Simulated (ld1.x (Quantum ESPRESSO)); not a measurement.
```yaml
element: hydrogen
generator: ld1.x (Quantum ESPRESSO) 7.5
type: PAW
functional: PBE
relativity: non-relativistic
frozen_core: none
valence_charge: 1
reference_configuration: 1s1
partial_waves: 1s (bound): rcutus 1.05 bohr; 1s channel at 2.55 Ry: rcutus 1.05 bohr; 2p channel at -0.1 Ry: rcutus 1.10 bohr
local_potential: all-electron potential smoothed inside 0.80 bohr (lloc = -1)
core_correction: none
augmentation_charge: BESSEL, radius 1.00 bohr
```

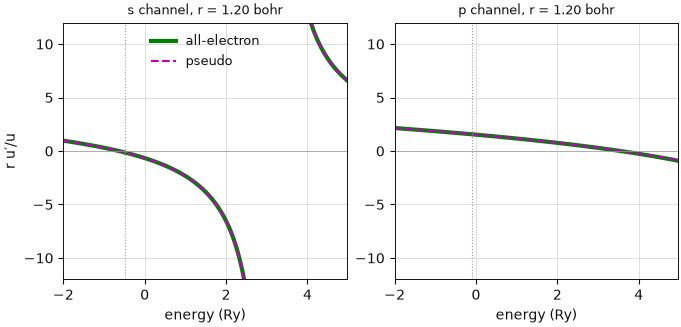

Logarithmic derivatives r u′/u at the test radius against energy, all-electron atom (solid) and pseudo-atom (dashed). Here u = r R(r). The dotted line marks the reference energy of the channel.

### List the energies at which the logarithmic derivative diverges.

s: all-electron at 3.1 Ry, pseudo at 3.1 Ry; p: all-electron at no energy in the range, pseudo at no energy in the range.

### Where do the curves cross zero?

s: all-electron -0.6 Ry, pseudo -0.6 Ry; p: all-electron 3.6 Ry, pseudo 3.6 Ry.

### Is there a sign of a ghost state?

The plot shows none: pseudo and all-electron curves have the same branches in all channels drawn. The separate test gives: no ghost state below the valence levels in the s, p, d, f channels.

Cost: the calculation behind this needed 0.39 s of wall time on one thread (processor not recorded).
